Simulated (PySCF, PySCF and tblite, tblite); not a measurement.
# C₆H₇ClF₂O: a path driven as rotation about a bond, and NMR exchange

Aim: the barrier and rate of rotation about a bond in C₆H₇ClF₂O (`FC(F)[C@@]12C[C@@H](Cl)C[C@@H]1O2`), and what it does to NMR lines.

Computed with tblite 0.8.0 (tight binding) and PySCF 2.14.0 (DFT, with response routines of our own); each step states its level. Atoms count from 0 throughout.

### 1 The molecule as given

17 atoms, charge 0, multiplicity 1; geometry from: force field or distance geometry start.

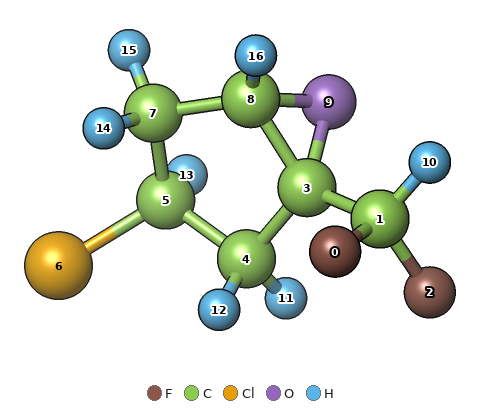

The starting geometry (fluorine brown, carbon green, chlorine amber, oxygen purple, hydrogen blue), atoms numbered.

### 2 GFN2-xTB relaxation, start minimum

What the job is given:

```
{"job": {"xc": "GFN2-xTB", "basis": "xTB", "kind": "relax"}, "charge": 0, "multiplicity": 1}
F     -2.391800     0.736500    -1.026100
C     -2.198000    -0.059400     0.040900
F     -2.685500    -1.286500    -0.270700
C     -0.736600    -0.167400     0.284700
C      0.134700    -0.941100    -0.650700
C      1.564000    -0.525500    -0.280900
Cl     2.685400    -0.613200    -1.655200
C      1.445000     0.911200     0.277300
C      0.065900     0.947500     0.863600
O     -0.319300    -0.172800     1.674300
H     -2.754600     0.333800     0.900300
H     -0.007800    -2.023700    -0.557900
H     -0.110100    -0.649200    -1.677900
H      1.953600    -1.190100     0.504200
H      1.507400     1.664300    -0.521700
H      2.204500     1.121200     1.034500
H     -0.363600     1.926400     1.051200
```

Command:

```bash
$ OMP_NUM_THREADS=1 python ens_run.py task.json out
```

The driver reads the study from task.json and runs its stages one after another.

What it wrote:

```text
step      E/eV     max force
  0    -938.54396    2.422
  1    -938.62875    1.025
  2    -938.64377    0.371
  3    -938.65296    0.307
  4    -938.66098    0.245
  5    -938.66431    0.176
  6    -938.66662    0.144
  7    -938.66808    0.116
  8    -938.66912    0.085
  9    -938.66967    0.048
 10    -938.67005    0.060
 11    -938.67037    0.070
 12    -938.67062    0.043
 13    -938.67078    0.031
 14    -938.67092    0.034
 15    -938.67104    0.049
 16    -938.67116    0.036
 17    -938.67124    0.019
 18    -938.67129    0.017
 19    -938.67135    0.028
 20    -938.67139    0.023
 21    -938.67141    0.012
 22    -938.67143    0.010
 23    -938.67145    0.013
 24    -938.67146    0.011
 25    -938.67147    0.008
 26    -938.67148    0.006
 27    -938.67149    0.008
 28    -938.67149    0.008
 29    -938.67150    0.006
 30    -938.67151    0.006
 31    -938.67151    0.005
 32    -938.67151    0.005
 33    -938.67152    0.005
 34    -938.67152    0.005
 35    -938.67153    0.007
 36    -938.67153    0.007
 37    -938.67154    0.006
 38    -938.67154    0.006
 39    -938.67155    0.005
 40    -938.67155    0.005
 41    -938.67156    0.004
 42    -938.67156    0.005
 43    -938.67157    0.008
 44    -938.67157    0.007
 45    -938.67157    0.006
 46    -938.67158    0.005
 47    -938.67158    0.005
 48    -938.67158    0.005
 49    -938.67159    0.004
 50    -938.67159    0.005
 51    -938.67159    0.005
 52    -938.67160    0.009
 53    -938.67160    0.010
 54    -938.67161    0.006
 55    -938.67161    0.004
 56    -938.67162    0.004
 57    -938.67162    0.005
 58    -938.67162    0.005
 59    -938.67162    0.003
```

Relaxing gained 0.128 eV and moved the atoms by 0.04 Å on average (rms).

### 3 Relaxed scan, rotation

What the job is given:

```
{"job": {"xc": "GFN2-xTB", "basis": "xTB", "coordinate": [["t", [0, 1, 3, 4], 0.1111111111111111], ["t", [0, 1, 3, 8], 0.1111111111111111], ["t", [0, 1, 3, 9], 0.1111111111111111], ["t", [2, 1, 3, 4], 0.1111111111111111], ["t", [2, 1, 3, 8], 0.1111111111111111], ["t", [2, 1, 3, 9], 0.1111111111111111], ["t", [10, 1, 3, 4], 0.1111111111111111], ["t", [10, 1, 3, 8], 0.1111111111111111], ["t", [10, 1, 3, 9], 0.1111111111111111]], "kind": "drive"}, "charge": 0, "multiplicity": 1}
F     -2.459405     0.752118    -1.014296
C     -2.209587    -0.065857     0.040204
F     -2.722556    -1.270594    -0.294070
C     -0.724113    -0.155207     0.292421
C      0.149924    -0.952920    -0.657217
C      1.570275    -0.523682    -0.261921
Cl     2.694857    -0.626825    -1.636068
C      1.455297     0.913023     0.271370
C      0.055559     0.961014     0.844443
O     -0.305728    -0.144066     1.628094
H     -2.759844     0.314979     0.913643
H      0.001732    -2.027082    -0.557870
H     -0.080223    -0.654836    -1.681853
H      1.962649    -1.185108     0.512242
H      1.531555     1.636294    -0.541550
H      2.219998     1.131102     1.014741
H     -0.387388     1.909677     1.117776
```

What it wrote:

```text
point  coordinate     E/eV
  0     19.300     -938.66045
  1     34.100     -938.62928
  2     49.000     -938.58419
  3     64.100     -938.53737
  4     79.300     -938.50461
  5     94.500     -938.49531
  6    109.600     -938.50672
  7    124.600     -938.52680
```

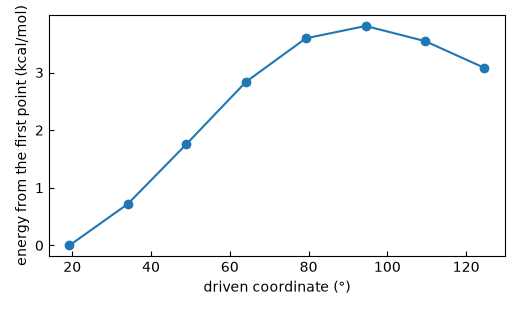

Energy along the scan.

### 4 Nudged elastic band, leg 1

The job, as its differences from that of step 3:

```diff
@@ -1,2 +1,2 @@
-{"job": {"xc": "GFN2-xTB", "basis": "xTB", "coordinate": [["t", [0, 1, 3, 4], 0.1111111111111111], ["t", [0, 1, 3, 8], 0.1111111111111111], ["t", [0, 1, 3, 9], 0.1111111111111111], ["t", [2, 1, 3, 4], 0.1111111111111111], ["t", [2, 1, 3, 8], 0.1111111111111111], ["t", [2, 1, 3, 9], 0.1111111111111111], ["t", [10, 1, 3, 4], 0.1111111111111111], ["t", [10, 1, 3, 8], 0.1111111111111111], ["t", [10, 1, 3, 9], 0.1111111111111111]], "kind": "drive"}, "charge": 0, "multiplicity": 1}
+{"job": {"xc": "GFN2-xTB", "basis": "xTB", "kind": "neb"}, "charge": 0, "multiplicity": 1}
 F     -2.459405     0.752118    -1.014296
```

What it wrote:

```text
image   E - E0 / eV
  0       0.0000
  1       0.0351
  2       0.1018
  3       0.1672
  4       0.1748
  5       0.1462
  6       0.1260
```

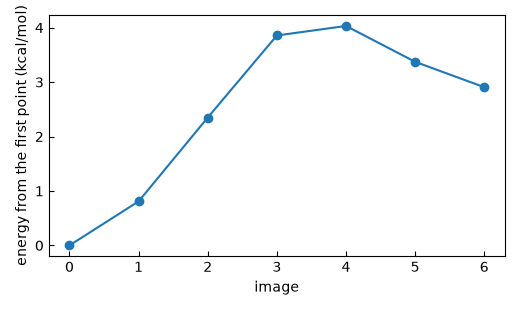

Energy along the band.

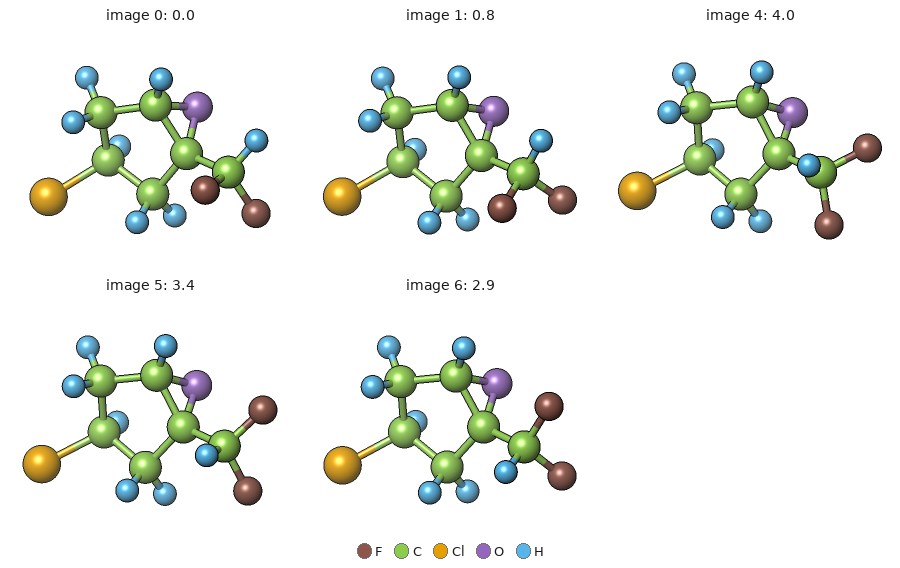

Images along the band, with energies in kcal/mol.

### 5 Saddle search, leg 1

What the job is given:

```
{"job": {"xc": "GFN2-xTB", "basis": "xTB", "kind": "saddle"}, "charge": 0, "multiplicity": 1}
F     -2.594577    -0.919250    -1.003238
C     -2.216784    -0.061213    -0.025581
F     -2.930814    -0.377248     1.070708
C     -0.720948    -0.181061     0.227219
C      0.163774    -0.766410    -0.861206
C      1.575822    -0.453962    -0.347119
Cl     2.752803    -0.336096    -1.673766
C      1.460437     0.861451     0.438072
C      0.060202     0.784839     1.012612
O     -0.298783    -0.468740     1.528636
H     -2.519816     0.949785    -0.346812
H      0.002341    -1.835352    -0.997770
H     -0.032868    -0.256828    -1.804972
H      1.920760    -1.254435     0.309465
H      1.528268     1.722823    -0.229599
H      2.229321     0.945351     1.203629
H     -0.379137     1.646345     1.499722
```

What it wrote:

```text
step      E/eV     max force
  0    -938.49683   0.0492
  1    -938.49698   0.1323
  2    -938.49803   0.0451
  3    -938.49769   0.0610
  4    -938.49703   0.1058
  5    -938.49708   0.1129
  6    -938.49729   0.0611
  7    -938.49749   0.0274
  8    -938.49741   0.0049
  9    -938.49741   0.0014
lowest wavenumbers (cm-1): -45.5 74.1 150.5 170.4 246.6 289.9
```

Point group C1; 1 imaginary mode, 46i cm⁻¹, carried by F2, F0. Steps downhill from it reached both ends.

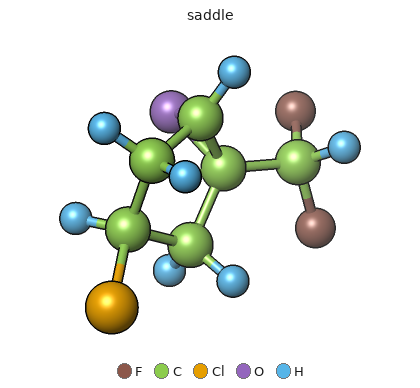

The saddle point.

### 6 Shieldings, start: PBE0/pcSseg-1

What the job is given:

```
{"job": {"kind": "nmr", "xc": "PBE0", "basis": "pcSseg-1", "pop": false}, "charge": 0, "multiplicity": 1}
F     -2.459405     0.752118    -1.014296
C     -2.209587    -0.065857     0.040204
F     -2.722556    -1.270594    -0.294070
C     -0.724113    -0.155207     0.292421
C      0.149924    -0.952920    -0.657217
C      1.570275    -0.523682    -0.261921
Cl     2.694857    -0.626825    -1.636068
C      1.455297     0.913023     0.271370
C      0.055559     0.961014     0.844443
O     -0.305728    -0.144066     1.628094
H     -2.759844     0.314979     0.913643
H      0.001732    -2.027082    -0.557870
H     -0.080223    -0.654836    -1.681853
H      1.962649    -1.185108     0.512242
H      1.531555     1.636294    -0.541550
H      2.219998     1.131102     1.014741
H     -0.387388     1.909677     1.117776
```

What it wrote:

```text
coarse grid: 15744 points
cycle   1  E = -966.9613346410  dE =  1.761e+00  |g| = 8.583e-01  |ddm| = 3.874e+00
cycle   2  E = -966.8016091147  dE =  1.597e-01  |g| = 1.320e+00  |ddm| = 1.547e+00
cycle   3  E = -967.0897713256  dE = -2.882e-01  |g| = 1.119e-01  |ddm| = 1.021e+00
cycle   4  E = -967.0916327152  dE = -1.861e-03  |g| = 6.072e-02  |ddm| = 1.367e-01
cycle   5  E = -967.0922853369  dE = -6.526e-04  |g| = 1.273e-02  |ddm| = 5.330e-02
cycle   6  E = -967.0923100973  dE = -2.476e-05  |g| = 4.025e-03  |ddm| = 1.321e-02
cycle   7  E = -967.0923129875  dE = -2.890e-06  |g| = 7.528e-04  |ddm| = 3.607e-03
final grid: 151016 points
cycle   8  E = -967.1740563615  dE = -5.330e-05  |g| = 1.201e-02  |ddm| = 4.199e-02
cycle   9  E = -967.1740168744  dE =  3.949e-05  |g| = 1.900e-02  |ddm| = 2.355e-02
cycle  10  E = -967.1740836136  dE = -6.674e-05  |g| = 1.526e-03  |ddm| = 1.489e-02
cycle  11  E = -967.1740840160  dE = -4.024e-07  |g| = 4.524e-04  |ddm| = 1.627e-03
cycle  12  E = -967.1740840490  dE = -3.297e-08  |g| = 1.337e-04  |ddm| = 5.114e-04
cycle  13  E = -967.1740840519  dE = -2.939e-09  |g| = 2.840e-05  |ddm| = 1.387e-04
cycle  14  E = -967.1740840521  dE = -1.564e-10  |g| = 7.735e-06  |ddm| = 2.760e-05
converged SCF energy = -967.1740840521

GIAO shielding tensors (ppm)
atom      isotropic    diamagn.    paramagn.     s11        s22        s33       span
  0 F      309.481     473.023    -163.541    186.689    338.325    403.430    216.742
  1 C       62.865     233.397    -170.532     45.549     70.345     72.702     27.153
  2 F      310.005     471.103    -161.098    208.717    336.242    385.057    176.340
  3 C      123.954     255.757    -131.803     83.098    108.327    180.438     97.340
  4 C      148.903     243.538     -94.635    119.675    152.075    174.958     55.282
  5 C      128.803     244.995    -116.192     97.058    129.123    160.229     63.171
  6 Cl     803.076    1144.912    -341.837    672.761    682.969   1053.498    380.738
  7 C      144.705     247.574    -102.869    115.290    146.125    172.701     57.411
  8 C      131.437     252.383    -120.946     87.092    127.422    179.798     92.706
  9 O      288.087     399.425    -111.338    139.742    349.496    375.023    235.282
 10 H       25.809      26.912      -1.103     23.353     24.145     29.928      6.575
 11 H       28.976      28.936       0.040     24.166     28.600     34.163      9.997
 12 H       29.643      29.232       0.411     24.314     30.781     33.833      9.520
 13 H       27.753      29.039      -1.287     22.159     28.803     32.297     10.137
 14 H       29.960      29.610       0.350     25.605     29.196     35.079      9.473
 15 H       29.070      28.810       0.260     24.847     27.467     34.896     10.049
 16 H       28.675      31.697      -3.022     22.817     26.273     36.934     14.117
```

Wall time 40 s (1 thread of Arm Neoverse V1, shared host); peak memory 0.96 GiB.

Key values: HOMO -8.28 eV, LUMO 0.64 eV; dipole 2.02 D.

### 7 Shieldings, saddle of leg 1: PBE0/pcSseg-1

What the job is given:

```
{"job": {"kind": "nmr", "xc": "PBE0", "basis": "pcSseg-1", "pop": false}, "charge": 0, "multiplicity": 1}
F     -2.569603    -0.800678    -1.099067
C     -2.218010    -0.052847    -0.026054
F     -2.946415    -0.500045     1.014374
C     -0.722980    -0.181532     0.237744
C      0.162018    -0.802308    -0.829987
C      1.579638    -0.454398    -0.352049
Cl     2.708893    -0.298942    -1.717973
C      1.465810     0.857073     0.441088
C      0.057642     0.806220     0.993858
O     -0.313576    -0.424592     1.551760
H     -2.529937     0.985258    -0.233373
H      0.012869    -1.877037    -0.919367
H     -0.054475    -0.336187    -1.792579
H      1.969440    -1.249567     0.285068
H      1.562271     1.720674    -0.218206
H      2.220541     0.921924     1.222782
H     -0.384125     1.686982     1.441983
```

What it wrote:

```text
coarse grid: 15744 points
cycle   1  E = -966.9479957909  dE =  1.771e+00  |g| = 8.712e-01  |ddm| = 3.875e+00
cycle   2  E = -966.7635494659  dE =  1.844e-01  |g| = 1.380e+00  |ddm| = 1.653e+00
cycle   3  E = -967.0814631541  dE = -3.179e-01  |g| = 1.196e-01  |ddm| = 1.107e+00
cycle   4  E = -967.0836416987  dE = -2.179e-03  |g| = 6.256e-02  |ddm| = 1.432e-01
cycle   5  E = -967.0843407249  dE = -6.990e-04  |g| = 1.312e-02  |ddm| = 5.542e-02
cycle   6  E = -967.0843673852  dE = -2.666e-05  |g| = 4.057e-03  |ddm| = 1.393e-02
cycle   7  E = -967.0843702757  dE = -2.890e-06  |g| = 7.470e-04  |ddm| = 3.572e-03
final grid: 151016 points
cycle   8  E = -967.1670874582  dE = -5.459e-05  |g| = 1.202e-02  |ddm| = 3.834e-02
cycle   9  E = -967.1670471539  dE =  4.030e-05  |g| = 1.915e-02  |ddm| = 2.394e-02
cycle  10  E = -967.1671145180  dE = -6.736e-05  |g| = 1.537e-03  |ddm| = 1.510e-02
cycle  11  E = -967.1671149343  dE = -4.163e-07  |g| = 4.366e-04  |ddm| = 1.660e-03
cycle  12  E = -967.1671149657  dE = -3.134e-08  |g| = 1.359e-04  |ddm| = 5.202e-04
cycle  13  E = -967.1671149688  dE = -3.144e-09  |g| = 2.868e-05  |ddm| = 1.507e-04
cycle  14  E = -967.1671149690  dE = -1.608e-10  |g| = 7.856e-06  |ddm| = 2.658e-05
converged SCF energy = -967.1671149690

GIAO shielding tensors (ppm)
atom      isotropic    diamagn.    paramagn.     s11        s22        s33       span
  0 F      307.156     471.051    -163.896    200.105    341.283    380.079    179.974
  1 C       69.040     234.773    -165.733     48.705     72.680     85.735     37.031
  2 F      317.276     467.496    -150.220    213.608    335.873    402.347    188.739
  3 C      124.365     255.332    -130.967     83.118    107.303    182.674     99.556
  4 C      146.177     243.413     -97.237    115.071    149.059    174.399     59.327
  5 C      128.860     245.077    -116.217     97.124    128.924    160.533     63.409
  6 Cl     801.091    1144.951    -343.860    669.339    680.870   1053.064    383.725
  7 C      144.480     247.745    -103.265    114.389    146.409    172.641     58.252
  8 C      129.450     251.515    -122.065     88.928    121.484    177.938     89.010
  9 O      288.929     398.124    -109.195    120.944    361.901    383.943    263.000
 10 H       25.395      26.963      -1.569     22.198     24.659     29.327      7.129
 11 H       28.828      29.082      -0.254     24.182     28.561     33.741      9.559
 12 H       29.828      29.458       0.370     24.192     31.137     34.154      9.962
 13 H       27.756      29.021      -1.265     22.167     28.789     32.313     10.146
 14 H       30.044      29.651       0.393     25.510     29.400     35.221      9.712
 15 H       29.073      28.786       0.287     24.930     27.468     34.821      9.891
 16 H       28.764      31.544      -2.780     22.266     27.048     36.978     14.712
```

It took 40 s on 1 thread of Arm Neoverse V1, shared host; peak memory 0.96 GiB.

Key values: HOMO -8.21 eV, LUMO 0.58 eV; dipole 2.40 D.

### 8 Shieldings, end: PBE0/pcSseg-1

What the job is given:

```
{"job": {"kind": "nmr", "xc": "PBE0", "basis": "pcSseg-1", "pop": false}, "charge": 0, "multiplicity": 1}
F     -2.784563    -1.294753    -0.259366
C     -2.207556    -0.085296    -0.070236
F     -2.845492     0.496028     0.967507
C     -0.724875    -0.225914     0.198019
C      0.173255    -0.697868    -0.932020
C      1.583586    -0.390920    -0.403264
Cl     2.718342    -0.054606    -1.731779
C      1.443024     0.811874     0.542632
C      0.034726     0.669876     1.079484
O     -0.316568    -0.627314     1.474025
H     -2.402903     0.519860    -0.971906
H      0.042845    -1.756363    -1.151777
H     -0.038753    -0.118475    -1.832204
H      1.980626    -1.252840     0.134934
H      1.526642     1.751079    -0.005684
H      2.193017     0.794356     1.331310
H     -0.425310     1.479701     1.630209
```

What it wrote:

```text
coarse grid: 15744 points
cycle   1  E = -966.9534090927  dE =  1.770e+00  |g| = 8.693e-01  |ddm| = 3.874e+00
cycle   2  E = -966.7674826319  dE =  1.859e-01  |g| = 1.382e+00  |ddm| = 1.678e+00
cycle   3  E = -967.0860641449  dE = -3.186e-01  |g| = 1.206e-01  |ddm| = 1.132e+00
cycle   4  E = -967.0883063297  dE = -2.242e-03  |g| = 6.124e-02  |ddm| = 1.387e-01
cycle   5  E = -967.0889796662  dE = -6.733e-04  |g| = 1.273e-02  |ddm| = 5.273e-02
cycle   6  E = -967.0890045974  dE = -2.493e-05  |g| = 4.084e-03  |ddm| = 1.344e-02
cycle   7  E = -967.0890075425  dE = -2.945e-06  |g| = 7.416e-04  |ddm| = 3.596e-03
final grid: 151016 points
cycle   8  E = -967.1719953638  dE = -5.425e-05  |g| = 1.184e-02  |ddm| = 3.922e-02
cycle   9  E = -967.1719568523  dE =  3.851e-05  |g| = 1.876e-02  |ddm| = 2.315e-02
cycle  10  E = -967.1720217396  dE = -6.489e-05  |g| = 1.571e-03  |ddm| = 1.479e-02
cycle  11  E = -967.1720221823  dE = -4.427e-07  |g| = 4.075e-04  |ddm| = 1.706e-03
cycle  12  E = -967.1720222108  dE = -2.858e-08  |g| = 1.373e-04  |ddm| = 5.254e-04
cycle  13  E = -967.1720222142  dE = -3.369e-09  |g| = 2.771e-05  |ddm| = 1.494e-04
cycle  14  E = -967.1720222144  dE = -1.464e-10  |g| = 7.928e-06  |ddm| = 2.593e-05
converged SCF energy = -967.1720222144

GIAO shielding tensors (ppm)
atom      isotropic    diamagn.    paramagn.     s11        s22        s33       span
  0 F      321.398     469.147    -147.749    207.840    343.630    412.724    204.884
  1 C       66.770     235.998    -169.227     46.401     72.225     81.684     35.283
  2 F      322.807     469.564    -146.757    208.780    346.671    412.970    204.190
  3 C      125.081     255.672    -130.590     86.238    107.616    181.390     95.152
  4 C      145.933     244.074     -98.141    115.285    148.972    173.544     58.259
  5 C      127.993     244.951    -116.958     95.715    128.764    159.501     63.786
  6 Cl     798.533    1144.939    -346.406    668.068    675.883   1051.648    383.580
  7 C      144.761     247.927    -103.167    114.928    146.917    172.437     57.508
  8 C      129.251     251.354    -122.102     87.346    122.308    178.099     90.753
  9 O      296.587     398.657    -102.070    148.221    359.959    381.580    233.360
 10 H       25.382      27.419      -2.037     23.533     24.133     28.479      4.946
 11 H       28.942      28.954      -0.012     24.402     28.527     33.898      9.496
 12 H       30.079      29.548       0.531     24.953     30.535     34.750      9.796
 13 H       27.657      29.006      -1.349     22.102     28.746     32.122     10.020
 14 H       30.067      29.700       0.366     25.482     29.396     35.322      9.841
 15 H       29.060      28.824       0.236     24.920     27.491     34.768      9.847
 16 H       28.505      31.507      -3.002     21.862     27.146     36.507     14.645
```

Wall time 39 s (1 thread of Arm Neoverse V1, shared host); peak memory 0.96 GiB.

Key values: HOMO -8.24 eV, LUMO 0.53 eV; dipole 2.03 D.

[end of part 1 of 2]
